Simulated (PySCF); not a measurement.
# NMR shielding calculation, with input and output: C₃H₂F₆O

C₃H₂F₆O ((CF3)2CHOH (HFIP)), computed with GIAO wB97X-D/pcSseg-1 NMR shielding, non-relativistic, gas phase (PySCF 2.14.0).

The geometry comes from this level: GFN2-xTB. Figures and captions count atoms from 1; the log counts them from 0 in places.

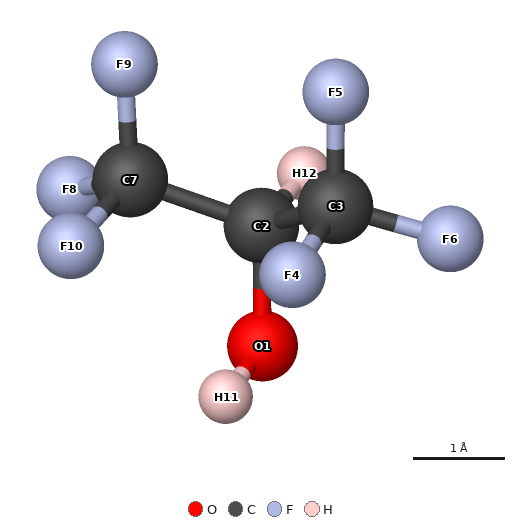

The structure (ball-and-stick view, seen at a tilt; atoms are numbered from 1 in the order of the input).

## Results in brief

| quantity | value |
| --- | --- |
| outcome | converged |
| total energy | −789.528196 hartree |
| HOMO | −11.51 eV |
| LUMO | 2.83 eV |
| dipole moment | 0.68 D |
| isotropic shielding, O | 309.9 ppm |
| isotropic shielding, C | 56.0 to 110.8 ppm |
| isotropic shielding, F | 260.2 to 273.0 ppm |
| isotropic shielding, H | 27.5 to 29.6 ppm |
| hardware | 1 CPU thread, shared host |
| wall time | 26 s |
| peak memory | 0.83 GiB |

## Input file
```
{"job": {"xc": "wB97X-D", "basis": "pcSseg-1", "kind": "nmr", "pop": true}, "charge": 0, "multiplicity": 1}
O     -0.046146    -1.250852    -1.135355
C     -0.120981    -0.573597     0.069186
C     -1.220409     0.512349     0.021615
F     -0.992794     1.380360    -0.970926
F     -1.319608     1.205044     1.154163
F     -2.409670    -0.043280    -0.210760
C      1.247618     0.043312     0.438546
F      2.168112    -0.912954     0.562327
F      1.222604     0.721268     1.583952
F      1.672130     0.874700    -0.520077
H      0.190824    -0.652708    -1.861014
H     -0.390481    -1.304327     0.842317
```

The first line tells a small driver script what to run in PySCF; the rest is the geometry in Å.

Launch command:
```bash
OMP_NUM_THREADS=1 python <driver script> task.json out
```

## Log
```
coarse grid: 12104 points
cycle   1  E = -789.0436948163  dE =  2.023e+00  |g| = 1.477e+00  |ddm| = 2.979e+00
cycle   2  E = -788.9227255460  dE =  1.210e-01  |g| = 1.828e+00  |ddm| = 1.651e+00
cycle   3  E = -789.4209346327  dE = -4.982e-01  |g| = 7.223e-02  |ddm| = 9.146e-01
cycle   4  E = -789.4217375415  dE = -8.029e-04  |g| = 3.501e-02  |ddm| = 6.013e-02
cycle   5  E = -789.4219364096  dE = -1.989e-04  |g| = 1.129e-02  |ddm| = 2.493e-02
cycle   6  E = -789.4219551721  dE = -1.876e-05  |g| = 3.028e-03  |ddm| = 7.262e-03
cycle   7  E = -789.4219568462  dE = -1.674e-06  |g| = 6.246e-04  |ddm| = 2.607e-03
final grid: 125200 points
cycle   8  E = -789.5281801634  dE = -1.956e-04  |g| = 1.058e-02  |ddm| = 3.958e-02
cycle   9  E = -789.5281822773  dE = -2.114e-06  |g| = 1.034e-02  |ddm| = 1.054e-02
cycle  10  E = -789.5281958647  dE = -1.359e-05  |g| = 8.980e-04  |ddm| = 4.788e-03
cycle  11  E = -789.5281960166  dE = -1.519e-07  |g| = 3.504e-04  |ddm| = 7.962e-04
cycle  12  E = -789.5281960414  dE = -2.480e-08  |g| = 6.829e-05  |ddm| = 3.223e-04
cycle  13  E = -789.5281960425  dE = -1.074e-09  |g| = 2.947e-05  |ddm| = 7.425e-05
cycle  14  E = -789.5281960427  dE = -2.019e-10  |g| = 7.829e-06  |ddm| = 3.748e-05
```

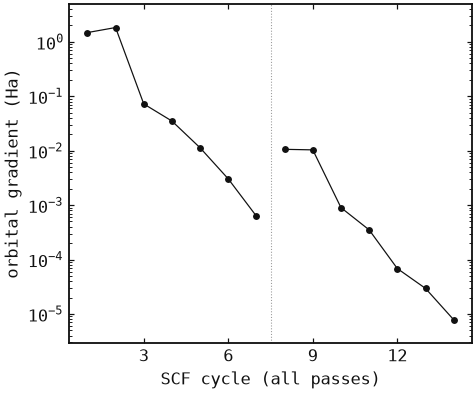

Convergence of the self-consistent field: orbital gradient against the SCF cycle. The dotted line marks the change from a coarse to the final integration grid. The first 7 cycles use a coarse grid, the final grid takes over at cycle 8, and the field converges after 14 cycles in all.

```
converged SCF energy = -789.5281960427

GIAO shielding tensors (ppm)
atom      isotropic    diamagn.    paramagn.     s11        s22        s33       span
  0 O      309.889     387.582     -77.693    294.842    298.673    336.152     41.311
  1 C      110.829     246.956    -136.127     96.653    111.141    124.693     28.040
  2 C       56.030     241.451    -185.422     51.726     56.491     59.872      8.146
  3 F      272.928     474.451    -201.523    192.221    279.382    347.181    154.959
  4 F      264.034     473.143    -209.109    186.602    272.403    333.096    146.494
  5 F      260.192     471.111    -210.920    178.744    253.795    348.037    169.293
  6 C       56.035     241.449    -185.413     51.738     56.484     59.883      8.145
  7 F      260.192     471.112    -210.920    178.740    253.768    348.068    169.328
  8 F      264.018     473.143    -209.125    186.579    272.405    333.069    146.490
  9 F      272.952     474.454    -201.502    192.258    279.386    347.212    154.953
 10 H       29.555      31.465      -1.910     22.015     26.332     40.317     18.302
 11 H       27.452      28.491      -1.039     25.650     26.184     30.522      4.872
```

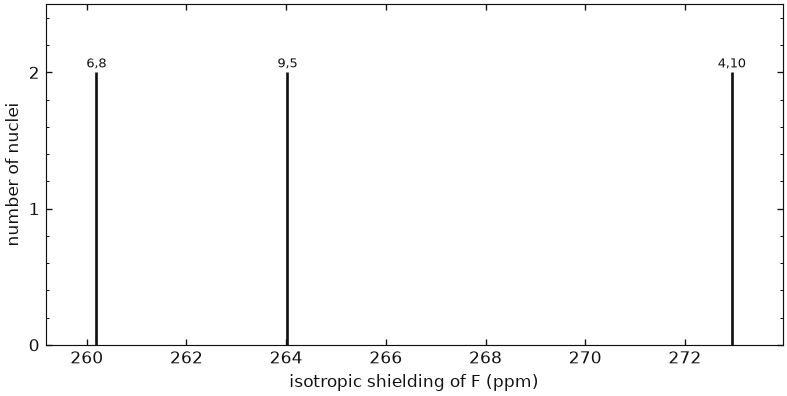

Isotropic shieldings of the fluorine nuclei in this fixed geometry, labelled by atom number; shielding grows to the right, so chemical shift grows to the left. The least shielded is F6 (260.2 ppm), the most shielded F10 (273.0 ppm).

Hardware used: one thread of Arm Neoverse V2. The machine was shared with other jobs.
